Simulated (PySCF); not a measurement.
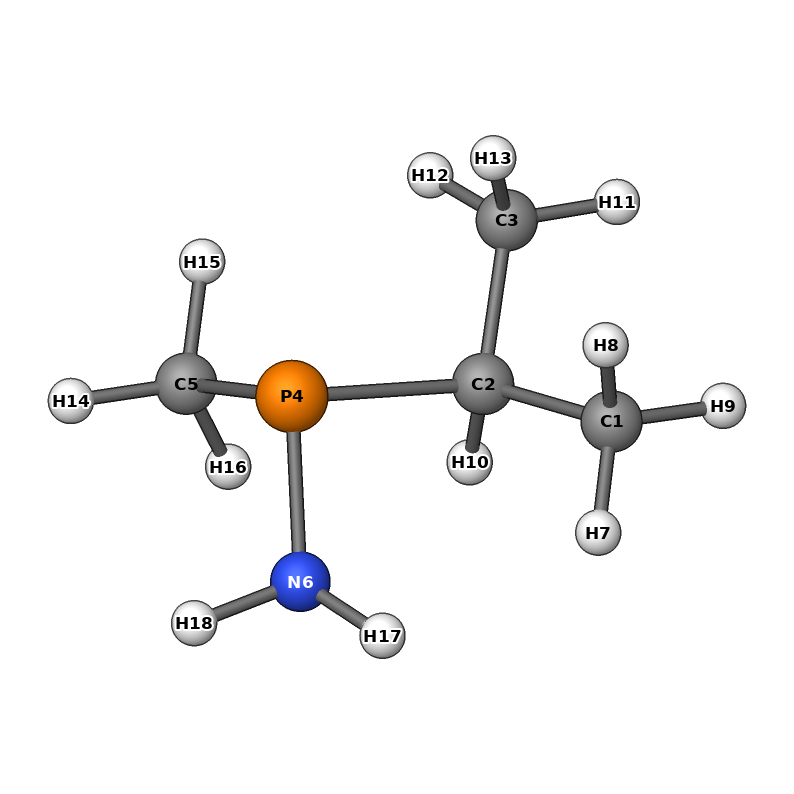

The questions are on Mulliken charges. Geometry: a distorted geometry made from a computed GFN2-xTB structure, not a minimum. Properties computed with PBE0/pcSseg-1, gas phase (PySCF 2.14.0).

Give the Mulliken charges atom by atom.

```csv
atom,value (e)
C1,−0.25
C2,−0.53
C3,−0.22
P4,0.47
C5,−0.49
N6,−0.66
H7,0.10
H8,0.11
H9,0.13
H10,0.14
H11,0.11
H12,0.11
H13,0.12
H14,0.14
H15,0.15
H16,0.15
H17,0.21
H18,0.21
```

Mulliken values depend strongly on the basis set and can even reverse the polarity of a bond.

Run time: the PBE0/pcSseg-1 NMR shielding run behind this (18 atoms in its input) needed 51 s of wall time on one thread (processor not recorded).
